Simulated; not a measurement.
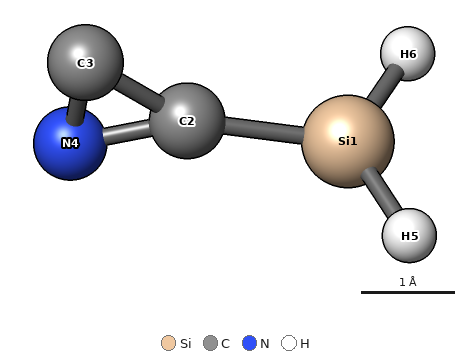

**Figure 1.** The input geometry of run A (ball-and-stick view, seen at a tilt; atoms are numbered from 1 in the order of the input).

## Two runs on C2H2NSi

System: C2H2NSi, charge +1, SMILES [SiH2+]C1=C=N1.
Method of run A: RKS PBE-D4/def2-TZVPP.

The geometry comes from this level: PBE0-D4/def2-TZVP. Text and figures count atoms from 1; the logs count them from 0 in places.

Input file, run A:
```yaml
crystal:
  periodic: [false, false, false]
  atoms:
    - {symbol: Si, position_ang: [-0.816963, 0.692158, 0.109423]}
    - {symbol: C, position_ang: [0.481720, -0.504081, -0.065422]}
    - {symbol: C, position_ang: [1.894994, -0.825411, -0.249643]}
    - {symbol: N, position_ang: [0.934312, -1.737866, -0.130430]}
    - {symbol: H, position_ang: [-1.415819, 1.195261, -1.135115]}
    - {symbol: H, position_ang: [-1.078235, 1.179950, 1.471187]}
basis:
  gaussian: {orbitals: def2-TZVPP}
total_charge: 1
hamiltonian: {xc: pbe, dispersion: d4}
```

Command:
```bash
dft run in.yaml --threads 2 --pin off --events-out ev --progress --plain --max-ram 4352MiB
```

Hardware: 2 threads of Arm Neoverse V2, 23 GiB of memory available, shared host.

Output (run A):
```
Functional definition: PBE
  parameter kappa = 0.804
  parameter beta = 0.06672455060314922
  exchange = pbe_x(kappa = kappa, mu = beta*pi^2/3)
  correlation = pbe_c(beta = beta)
921 factors; their error is unknown
mean field evaluation 1: about -11434.4495 eV, gradient 8.6e1 eV
mean field evaluation 2: about -11121.5652 eV, gradient 2.9e2 eV
mean field evaluation 4: about -11430.1211 eV, gradient 7.7e1 eV
mean field evaluation 8: about -11453.5322 eV, gradient 5.6e-1 eV
mean field evaluation 16: about -11453.5026 eV, gradient 8.7e-4 eV
mean field -11453.50264342 eV, -420.9084586828 hartree, gradient 4.6e-5 eV, S^2 0.000000; 0 other end points of the search recorded, 0 dependent functions left out
reference -11453.50268285 eV, -420.9084601320 hartree; 17, 17 occupied and 146, 146 virtual orbitals, 921 factors
Total energy: -11453.61133561 eV, -420.9124530470 hartree
```

For run B the input was changed thus:
```diff
-    - {symbol: Si, position_ang: [-0.816963, 0.692158, 0.109423]}
-    - {symbol: C, position_ang: [0.481720, -0.504081, -0.065422]}
-    - {symbol: C, position_ang: [1.894994, -0.825411, -0.249643]}
-    - {symbol: N, position_ang: [0.934312, -1.737866, -0.130430]}
-    - {symbol: H, position_ang: [-1.415819, 1.195261, -1.135115]}
-    - {symbol: H, position_ang: [-1.078235, 1.179950, 1.471187]}
+    - {symbol: Si, position_ang: [-0.871043, 0.846113, -0.106006]}
+    - {symbol: C, position_ang: [0.494721, -0.431435, -0.025457]}
+    - {symbol: C, position_ang: [1.761058, -0.951620, -0.123809]}
+    - {symbol: N, position_ang: [0.778020, -1.781669, -0.042210]}
+    - {symbol: H, position_ang: [2.840698, -0.908225, -0.210800]}
+    - {symbol: H, position_ang: [-0.697372, 0.841602, 1.405762]}
```

Predict how the results change.

With the same method and basis, run B lies 35.2 kcal/mol lower.

Output (run B):
```
Functional definition: PBE
  parameter kappa = 0.804
  parameter beta = 0.06672455060314922
  exchange = pbe_x(kappa = kappa, mu = beta*pi^2/3)
  correlation = pbe_c(beta = beta)
921 factors; their error is unknown
mean field evaluation 1: about -11409.2130 eV, gradient 1.2e2 eV
mean field evaluation 2: about -10817.0557 eV, gradient 3.2e2 eV
mean field evaluation 4: about -11445.5227 eV, gradient 5.5e1 eV
mean field evaluation 8: about -11455.0627 eV, gradient 8.3e-1 eV
mean field evaluation 16: about -11455.0286 eV, gradient 1.2e-3 eV
mean field -11455.02863912 eV, -420.9645379904 hartree, gradient 6.1e-5 eV, S^2 0.000000; 0 other end points of the search recorded, 0 dependent functions left out
reference -11455.02867536 eV, -420.9645393222 hartree; 17, 17 occupied and 146, 146 virtual orbitals, 921 factors
Total energy: -11455.13912288 eV, -420.9685981935 hartree
```

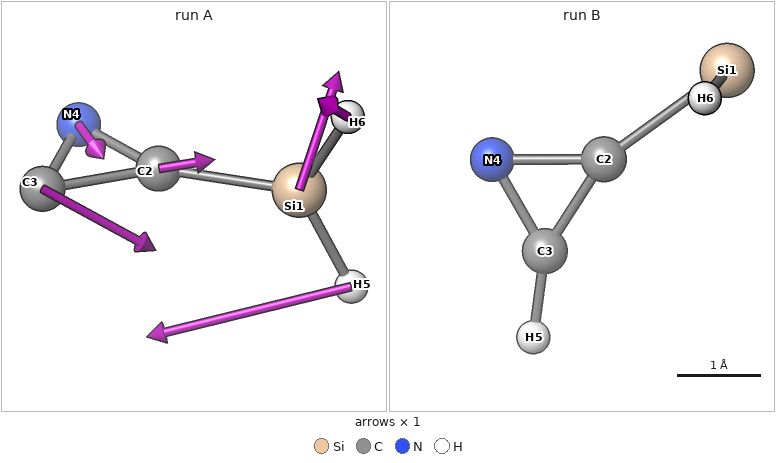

**Figure 2.** The two input geometries at one scale (ball-and-stick view, seen at a tilt). The pink arrows on the first give the shifts of the atoms after the best rigid fit, at true length. The atom that moves furthest after the best rigid fit is H5 (2.60 Å). By element the largest moves are H 2.60 Å, C 1.69 Å, Si 1.54 Å, N 0.73 Å. Among the contacts that change: C3–H5 3.979 → 1.084 Å, Si1–H5 1.470 → 4.107 Å, Si1–C2 1.774 → 1.872 Å, C2–C3 1.461 → 1.373 Å.

The two runs side by side:

```csv
quantity,run A,run B
outcome,converged,converged
total energy (hartree),−420.912453,−420.968598
basis functions,163,163
wall time (shared host),1.6 s,1.6 s
```
